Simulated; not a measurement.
Geometry relaxation of MgSiH5ClO2

The run: geometry relaxation of MgSiH5ClO2. Method and program: RKS PBE-D4/6-31G*.

The input holds or restrains some coordinates. It belongs to a series of runs on one base structure; here: pulled along the bonds that form and break, towards end B.

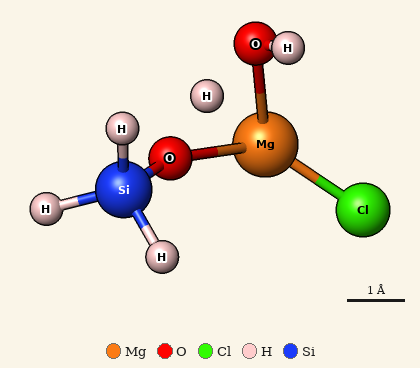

*The input geometry (ball-and-stick view, seen at a tilt). Sticks mark near contacts.*

### Input file
```yaml
crystal:
  periodic: [false, false, false]
  atoms:
    - { symbol: Mg, position_ang: [-1.7133, -0.5525, -1.464] }
    - { symbol: O, position_ang: [-0.0654, 1.1893, -1.7594] }
    - { symbol: Cl, position_ang: [-1.8373, -2.3801, -2.5328] }
    - { symbol: H, position_ang: [-0.1154, 0.7609, -0.5594] }
    - { symbol: O, position_ang: [-0.4095, 0.0679, 0.4732] }
    - { symbol: Si, position_ang: [0.6075, 0.0111, 1.7091] }
    - { symbol: H, position_ang: [0.8013, 0.9023, -2.0519] }
    - { symbol: H, position_ang: [1.6426, 1.0296, 1.4643] }
    - { symbol: H, position_ang: [1.2213, -1.3267, 1.7745] }
    - { symbol: H, position_ang: [-0.1317, 0.2982, 2.9464] }
basis:
  gaussian: { orbitals: "6-31G*" }
hamiltonian:
  xc: pbe
  dispersion: d4
relax:
  f_tol: 0.15
  max_steps: 25
  restrain:
    - { distance: [0, 4], at: 2.07, k: 30.0 }
    - { distance: [3, 1], at: 0.97, k: 30.0 }
    - { distance: [0, 1], at: 3.37, k: 30.0 }
    - { distance: [3, 4], at: 2.27, k: 30.0 }
```

Run as:
```bash
dft run input.yaml --threads 2 --pin off --max-ram 3072MiB --backend cpu --events-out ev --progress --plain --runs-dir out
```

### Output
```
The last accepted step is kept in [file] (removed where the run ends without a failure and the disk answers)
Engine: dft, x86_64-unknown-linux-gnu
Functional definition: PBE
  parameter kappa = 0.804
  parameter beta = 0.06672455060314922
  exchange = pbe_x(kappa = kappa, mu = beta*pi^2/3)
  correlation = pbe_c(beta = beta)
1141 factors; their error is unknown
mean field evaluation 1: about -29993.3688 eV, gradient 7.7e1 eV
mean field evaluation 2: about -29864.0724 eV, gradient 2.2e2 eV
mean field evaluation 4: about -30003.7407 eV, gradient 1.8e1 eV
mean field evaluation 8: about -30004.6797 eV, gradient 1.8e-1 eV
mean field evaluation 16: about -30004.6015 eV, gradient 1.5e-4 eV
mean field -30004.60151828 eV, -1102.6487679473 hartree, gradient 3.0e-5 eV, S^2 0.000000; 0 other end points of the search recorded, 0 dependent functions left out
the calculation of the forces begins
reference -30004.60157489 eV, -1102.6487700279 hartree; 32, 32 occupied and 65, 65 virtual orbitals, 1141 factors
relax step   1: F+E_penalty+E_count = -30004.78370388 eV  Δ(F+E_penalty+E_count) = +0.000e0 eV  max|allowed force component| = 3.536e0 eV/Å  E_restraint = 31.61160662 eV  max|allowed force component, restraints' pulls added| = 3.321e1 eV/Å  Δτ_max = 0.0000 Å  (28 SCF iters, accepted)
  distance Mg 0 - O 4 = 2.4161 Å
  distance H 3 - O 1 = 1.2752 Å
  distance Mg 0 - O 1 = 2.4159 Å
  distance H 3 - O 4 = 1.2779 Å
these checks for a lower state are left out or cut short: starts, cluster_reference, orbital_swaps, neighbouring_geometries, increment
1141 factors; their error is unknown
mean field -30004.46341928 eV, -1102.6436929029 hartree, gradient 1.5e-5 eV, S^2 0.000000; 0 other end points of the search recorded, 0 dependent functions left out
[... from here on the field's lines of each further geometry are left out, up to the last ...]
relax step   2: F+E_penalty+E_count = -30004.64923365 eV  Δ(F+E_penalty+E_count) = +1.345e-1 eV  max|allowed force component| = 2.965e0 eV/Å  E_restraint = 14.48258991 eV  max|allowed force component, restraints' pulls added| = 2.183e1 eV/Å  Δτ_max = 0.1948 Å  (34 SCF iters, accepted)
relax step   3: F+E_penalty+E_count = -30004.78291075 eV  Δ(F+E_penalty+E_count) = -1.337e-1 eV  max|allowed force component| = 2.640e0 eV/Å  E_restraint = 4.85653140 eV  max|allowed force component, restraints' pulls added| = 8.483e0 eV/Å  Δτ_max = 0.1946 Å  (34 SCF iters, accepted)
relax step   4: F+E_penalty+E_count = -30004.92168605 eV  Δ(F+E_penalty+E_count) = -1.388e-1 eV  max|allowed force component| = 2.705e0 eV/Å  E_restraint = 0.35707475 eV  max|allowed force component, restraints' pulls added| = 3.688e0 eV/Å  Δτ_max = 0.1939 Å  (29 SCF iters, accepted)
relax step   5: F+E_penalty+E_count = -30005.27917192 eV  Δ(F+E_penalty+E_count) = -3.575e-1 eV  max|allowed force component| = 1.860e0 eV/Å  E_restraint = 0.05380972 eV  max|allowed force component, restraints' pulls added| = 7.837e-1 eV/Å  Δτ_max = 0.1945 Å  (30 SCF iters, accepted)
relax step   6: F+E_penalty+E_count = -30005.40490225 eV  Δ(F+E_penalty+E_count) = -1.257e-1 eV  max|allowed force component| = 1.536e0 eV/Å  E_restraint = 0.04981468 eV  max|allowed force component, restraints' pulls added| = 5.470e-1 eV/Å  Δτ_max = 0.2000 Å  (29 SCF iters, accepted)
relax step   7: F+E_penalty+E_count = -30005.47010251 eV  Δ(F+E_penalty+E_count) = -6.520e-2 eV  max|allowed force component| = 1.573e0 eV/Å  E_restraint = 0.05811543 eV  max|allowed force component, restraints' pulls added| = 9.258e-1 eV/Å  Δτ_max = 0.1951 Å  (29 SCF iters, accepted)
relax step   8: F+E_penalty+E_count = -30005.48988437 eV  Δ(F+E_penalty+E_count) = -1.978e-2 eV  max|allowed force component| = 1.409e0 eV/Å  E_restraint = 0.05645273 eV  max|allowed force component, restraints' pulls added| = 1.169e0 eV/Å  Δτ_max = 0.1968 Å  (28 SCF iters, accepted)
relax step   9: F+E_penalty+E_count = -30005.52436382 eV  Δ(F+E_penalty+E_count) = -3.448e-2 eV  max|allowed force component| = 1.635e0 eV/Å  E_restraint = 0.06217832 eV  max|allowed force component, restraints' pulls added| = 1.661e-1 eV/Å  Δτ_max = 0.1995 Å  (29 SCF iters, accepted)
the calculation of the forces begins
reference -30005.37231160 eV, -1102.6770940793 hartree; 32, 32 occupied and 65, 65 virtual orbitals, 1141 factors
relax step  10: F+E_penalty+E_count = -30005.54482220 eV  Δ(F+E_penalty+E_count) = -2.046e-2 eV  max|allowed force component| = 1.463e0 eV/Å  E_restraint = 0.06120381 eV  max|allowed force component, restraints' pulls added| = 8.491e-2 eV/Å  Δτ_max = 0.1277 Å  (28 SCF iters, accepted)
  distance Mg 0 - O 4 = 2.0084 Å
  distance H 3 - O 1 = 0.9774 Å
  distance Mg 0 - O 1 = 3.3555 Å
  distance H 3 - O 4 = 2.2661 Å
1141 factors; their error is unknown
mean field evaluation 96: about -30005.3722 eV, gradient 7.2e-2 eV
```

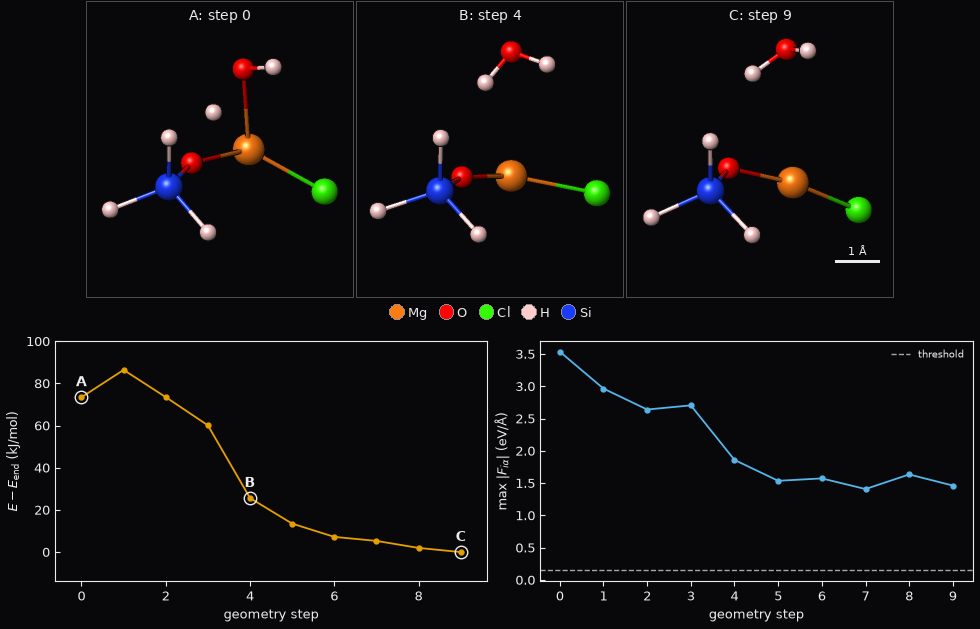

*Frames of the restrained relaxation (ball-and-stick view, seen at a tilt) above the curves, on which the letters mark them (the first geometry is step 0 here and step 1 in the log).*

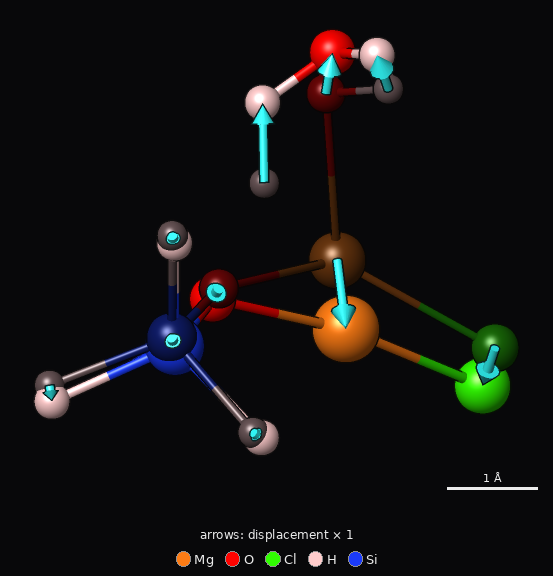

*Start (faint) and end (solid) with the displacements as teal arrows, at true length (ball-and-stick view, seen at a tilt). The two geometries are laid on each other by the best rigid fit.*

H4 moves most after the best rigid fit: 0.90 Å. By element the largest moves are H 0.90 Å, Mg 0.88 Å, Cl 0.58 Å, O 0.50 Å, Si 0.20 Å. Among the contacts that change: Mg1–O2 2.416 → 3.355 Å, Mg1–O5 2.416 → 2.008 Å, O2–H4 1.275 → 0.977 Å, Mg1–Cl3 2.121 → 2.203 Å. New bonds form: O2–H4 (1.28 → 0.98 Å). Bonds break: Mg1–O2 (2.42 → 3.36 Å). Among the angles that change: Cl3–Mg1–O5 131.1° → 172.5°, Mg1–O5–Si6 162.2° → 136.9°, H8–Si6–H9 110.0° → 106.0°. The energy falls by 73.4 kJ/mol in 9 geometry steps. Largest force component: 3.5 eV/Å at the start, 1.5 eV/Å at the end. (Atoms are counted from 1 in the order of the input.)

```
mean field -30005.37225624 eV, -1102.6770920449 hartree, gradient 3.8e-6 eV, S^2 0.000000; 1 other end points of the search recorded, 0 dependent functions left out
the calculation of the forces begins
reference -30005.37231160 eV, -1102.6770940793 hartree; 32, 32 occupied and 65, 65 virtual orbitals, 1141 factors
Total energy: -30005.54487756 eV, -1102.6834357614 hartree
Atom 0 at    -1.420006    -1.195952    -0.971006 Å, force     0.890217     1.462684     1.228208 eV/Å
Atom 1 at     0.259795     1.524836    -1.988184 Å, force    -0.165013    -0.354353    -0.168115 eV/Å
Atom 2 at    -2.307005    -2.670491    -2.346090 Å, force     0.023971     0.036752     0.047585 eV/Å
Atom 3 at     0.047536     1.509801    -1.034269 Å, force    -0.101277    -0.072455     0.363516 eV/Å
Atom 4 at    -0.708713     0.000128     0.477086 Å, force    -0.633767    -1.048657    -1.454894 eV/Å
Atom 5 at     0.430484    -0.094680     1.668135 Å, force    -0.032128    -0.026550    -0.051139 eV/Å
Atom 6 at     1.205584     1.279158    -2.007235 Å, force     0.010650     0.006927     0.010024 eV/Å
Atom 7 at     1.522967     0.923076     1.447915 Å, force     0.010301     0.020147    -0.006486 eV/Å
Atom 8 at     1.119019    -1.439123     1.722470 Å, force     0.003959    -0.024505     0.007292 eV/Å
Atom 9 at    -0.149560     0.163246     3.031178 Å, force    -0.006913     0.000008     0.024008 eV/Å
Dipole moment:     0.250751     0.025266     0.159905 e Å
```

### Trajectory as extended XYZ (Å, eV, eV/Å), 10 frames, from step=1 to step=10
```
10
Properties=species:S:1:pos:R:3:forces:R:3 step=1 energy=-30004.78370
Mg   -1.7133   -0.5525   -1.4640    2.5977   2.2069   1.4730
O    -0.0654    1.1893   -1.7594   -2.3290  -0.9876   1.7940
Cl   -1.8373   -2.3801   -2.5328   -0.3615  -0.9672  -0.5658
H    -0.1154    0.7609   -0.5594    0.3584   0.3664  -0.5434
O    -0.4095    0.0679    0.4732   -2.4783   0.0835  -3.5363
Si    0.6075    0.0111    1.7091    0.5273  -0.1815   0.6749
H     0.8013    0.9023   -2.0519    0.7847  -0.5316  -0.4464
H     1.6426    1.0296    1.4643    0.5708   0.3910   0.1395
H     1.2213   -1.3267    1.7745    0.4146  -0.4834   0.2904
H    -0.1317    0.2982    2.9464   -0.0845   0.1033   0.7199
10
Properties=species:S:1:pos:R:3:forces:R:3 step=2 energy=-30004.64923
Mg   -1.7840   -0.6605   -1.3396    2.3596   2.0154   2.3018
O     0.0446    1.3398   -1.7449   -2.1241  -1.1851   2.4580
Cl   -1.8432   -2.3974   -2.5399   -0.2991  -0.9681  -0.7567
H    -0.0765    0.8625   -0.7210    0.4393   1.0099  -1.3228
O    -0.5047   -0.0395    0.5053   -1.7459   0.0230  -2.9647
Si    0.5964    0.0040    1.7057   -0.4179  -0.3167  -0.2183
H     0.8276    0.8919   -2.0632    0.9808  -0.5886  -0.5212
H     1.6445    1.0321    1.4638    0.2838   0.2460   0.0156
H     1.2265   -1.3313    1.7790    0.4846  -0.3783   0.3201
H    -0.1312    0.2985    2.9547    0.0388   0.1426   0.6882
10
Properties=species:S:1:pos:R:3:forces:R:3 step=3 energy=-30004.78291
Mg   -1.8272   -0.7438   -1.2267    2.2823   1.6717   2.6405
O     0.1208    1.4369   -1.7407   -0.9601  -0.6434   0.4410
Cl   -1.8463   -2.4067   -2.5494   -0.2619  -0.7271  -0.7236
H    -0.0106    0.9867   -0.8557   -0.1203   0.3239   0.5277
O    -0.6070   -0.1542    0.5416   -0.9855   0.0918  -2.2781
Si    0.5810   -0.0023    1.6947   -1.1940  -0.5814  -0.6966
H     0.8409    0.8838   -2.0713    0.6139  -0.2037  -0.5915
H     1.6447    1.0334    1.4621    0.0085   0.1236  -0.1344
H     1.2327   -1.3344    1.7832    0.4758  -0.2237   0.2785
H    -0.1290    0.3006    2.9620    0.1413   0.1683   0.5364
10
Properties=species:S:1:pos:R:3:forces:R:3 step=4 energy=-30004.92169
Mg   -1.8565   -0.8479   -1.0689    2.0552   1.0299   2.1198
O     0.2138    1.5374   -1.7717    0.1959  -0.0272  -1.9917
Cl   -1.8571   -2.4170   -2.5656   -0.2448  -0.2128  -0.3520
H     0.0707    1.1464   -0.9296   -0.6695  -0.6387   2.7049
O    -0.7167   -0.2708    0.5581   -0.3070   0.2726  -1.5355
Si    0.5328   -0.0257    1.6671   -1.1473  -0.6584  -0.5032
H     0.8623    0.8810   -2.1027    0.1484   0.2721  -0.4679
H     1.6227    1.0248    1.4492   -0.4133  -0.0957  -0.3195
H     1.2486   -1.3361    1.7907    0.2521  -0.0388   0.1444
H    -0.1206    0.3079    2.9733    0.1302   0.0971   0.2008
10
Properties=species:S:1:pos:R:3:forces:R:3 step=5 energy=-30005.27917
Mg   -1.8149   -0.9606   -0.9834    1.8598   0.9572   1.5507
O     0.2284    1.5613   -1.8384    0.0304  -0.6623  -0.4359
Cl   -1.9272   -2.4523   -2.5905   -0.2189   0.0097  -0.0604
H     0.1551    1.3190   -0.8997   -0.2208  -0.0259   0.7405
O    -0.7131   -0.2237    0.5303   -0.4472  -0.2886  -1.0223
Si    0.4875   -0.0846    1.6949   -0.6758  -0.0240  -0.7590
H     0.8994    0.9014   -2.1308   -0.1230   0.3090  -0.1259
H     1.5263    0.9913    1.3839   -0.2596  -0.1432  -0.1067
H     1.2720   -1.3625    1.8184    0.0019  -0.0344   0.1370
H    -0.1135    0.3106    3.0153    0.0532  -0.0976   0.0821
10
Properties=species:S:1:pos:R:3:forces:R:3 step=6 energy=-30005.40490
Mg   -1.6556   -1.0807   -0.9974    1.4799   1.2524   1.5362
O     0.2267    1.5787   -1.8283   -0.1233  -0.5372  -0.3167
Cl   -2.0799   -2.5012   -2.6179   -0.1201   0.0144  -0.0032
H     0.2106    1.3803   -0.8722   -0.1398  -0.0758   0.4171
O    -0.7010   -0.1674    0.5220   -0.5504  -0.6802  -1.1850
Si    0.4712   -0.0764    1.7035   -0.4141  -0.0576  -0.5451
H     0.8973    0.9404   -2.1567   -0.0216   0.2261   0.0110
H     1.5078    0.9861    1.3802   -0.1241  -0.0650  -0.0420
H     1.2437   -1.3671    1.8325   -0.0249   0.0131   0.1136
H    -0.1207    0.3075    3.0343    0.0385  -0.0901   0.0140
10
Properties=species:S:1:pos:R:3:forces:R:3 step=7 energy=-30005.47010
Mg   -1.5496   -1.1435   -0.9755    1.1636   1.2539   1.2704
O     0.2077    1.5558   -1.8990    0.6113  -0.9886  -0.1173
Cl   -2.1888   -2.5085   -2.5976   -0.0050   0.1195   0.1783
H     0.1155    1.3834   -0.9309    0.0440  -0.0395  -0.0447
O    -0.7012   -0.1253    0.5413   -0.7736  -0.9310  -1.5734
Si    0.4652   -0.0849    1.7095   -0.1207   0.0269  -0.0856
H     1.0487    1.0627   -2.1431   -0.9258   0.6153   0.3742
H     1.4924    0.9745    1.3782    0.0055  -0.0316   0.0093
H     1.2234   -1.3839    1.8621   -0.0267   0.0114  -0.0043
H    -0.1133    0.2697    3.0549    0.0275  -0.0363  -0.0070
10
Properties=species:S:1:pos:R:3:forces:R:3 step=8 energy=-30005.48988
Mg   -1.5308   -1.2140   -0.9594    1.1335   1.3535   1.1670
O     0.1960    1.5010   -1.9225    1.0236  -0.6955   0.0051
Cl   -2.2804   -2.5499   -2.5589    0.0180   0.1015   0.1920
H     0.1287    1.4081   -0.9451   -0.1993  -0.0381   0.0831
O    -0.6919   -0.1256    0.5094   -0.7816  -1.0097  -1.4085
Si    0.4549   -0.0857    1.6960   -0.0903  -0.0259  -0.1380
H     1.1487    1.2198   -2.0795   -1.1057   0.3339   0.0782
H     1.4922    0.9638    1.3671    0.0128  -0.0023   0.0219
H     1.2072   -1.3877    1.8524   -0.0198   0.0065   0.0154
H    -0.1246    0.2702    3.0405    0.0088  -0.0240  -0.0161
10
Properties=species:S:1:pos:R:3:forces:R:3 step=9 energy=-30005.52436
Mg   -1.3573   -1.2189   -1.0489    0.7272   1.4016   1.4056
O     0.2465    1.5894   -1.9370   -0.2675  -0.4415  -0.1217
Cl   -2.3864   -2.6183   -2.4044    0.0731   0.0406   0.0261
H     0.0842    1.4330   -0.9838   -0.0619  -0.0367   0.3220
O    -0.6911   -0.1085    0.4865   -0.5630  -0.9797  -1.6346
Si    0.4395   -0.0992    1.6871    0.0084   0.0124  -0.0125
H     1.1572    1.2613   -2.0661    0.0821   0.0379   0.0307
H     1.5002    0.9395    1.4003    0.0088  -0.0176   0.0148
H     1.1661   -1.4163    1.8390   -0.0060  -0.0019  -0.0035
H    -0.1587    0.2381    3.0275   -0.0011  -0.0149  -0.0269
10
Properties=species:S:1:pos:R:3:forces:R:3 step=10 energy=-30005.54482
Mg   -1.4200   -1.1960   -0.9710    0.8902   1.4627   1.2282
O     0.2598    1.5248   -1.9882   -0.1650  -0.3544  -0.1681
Cl   -2.3070   -2.6705   -2.3461    0.0240   0.0368   0.0476
H     0.0475    1.5098   -1.0343   -0.1013  -0.0725   0.3635
O    -0.7087    0.0001    0.4771   -0.6338  -1.0487  -1.4549
Si    0.4305   -0.0947    1.6681   -0.0321  -0.0266  -0.0511
H     1.2056    1.2792   -2.0072    0.0106   0.0069   0.0100
H     1.5230    0.9231    1.4479    0.0103   0.0201  -0.0065
H     1.1190   -1.4391    1.7225    0.0040  -0.0245   0.0073
H    -0.1496    0.1632    3.0312   -0.0069   0.0000   0.0240
```

### Results in brief

```tsv
quantity	value
outcome	converged under the restraints of the input
total energy	−30005.5449 eV
mean-field energy	−30005.3723 eV
largest force (length of the vector) at the end, held atoms and coordinates included	2.107 eV/Å
hardware	2 threads of Intel Xeon @ 2.90GHz (Ice Lake), 16 GiB of memory available, shared host
wall time	20 s (CPU time 38 s)
peak memory	0.18 GiB
```
